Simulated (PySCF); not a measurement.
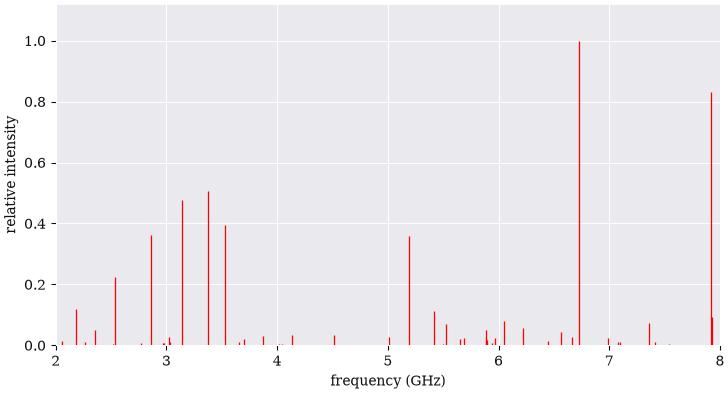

Simulated rotational absorption lines between 2 and 8 GHz at 1.5 K: rigid rotor with the equilibrium constants and dipole of one optimised conformer (PBE0-D3(BJ)/def2-SVP, PySCF 2.14.0), commonest isotopes; no centrifugal distortion, hyperfine structure, internal rotation or nuclear-spin weights; lines within 1 MHz of each other are summed.

Question: Which molecule gives this spectrum?
A. C₂H₃BF₂O₂, SMILES O=C(O)CB(F)F
B. C₂H₆B₃NO₄, SMILES CC(=O)NB1OBOBO1
C. C₂H₇NSi, SMILES C=N[SiH2]C

Answer: Option A. Rotational constants A, B, C = 5.129, 1.597, 1.431 GHz, |μa|, |μb|, |μc| = 0.39, 0.36, 1.68 D.

Known limits of this run: coarse grid, loose stop and no frequency check, small forces are noise and the end may be a saddle.

Time and hardware: 3 timed runs behind this (PBE0-D3(BJ)/def2-SVP geometry optimisation; inputs of 10 to 16 atoms) took 38 s to 3.2 min of wall time each, on one thread of Arm Neoverse N1. The hosts were shared with other jobs.
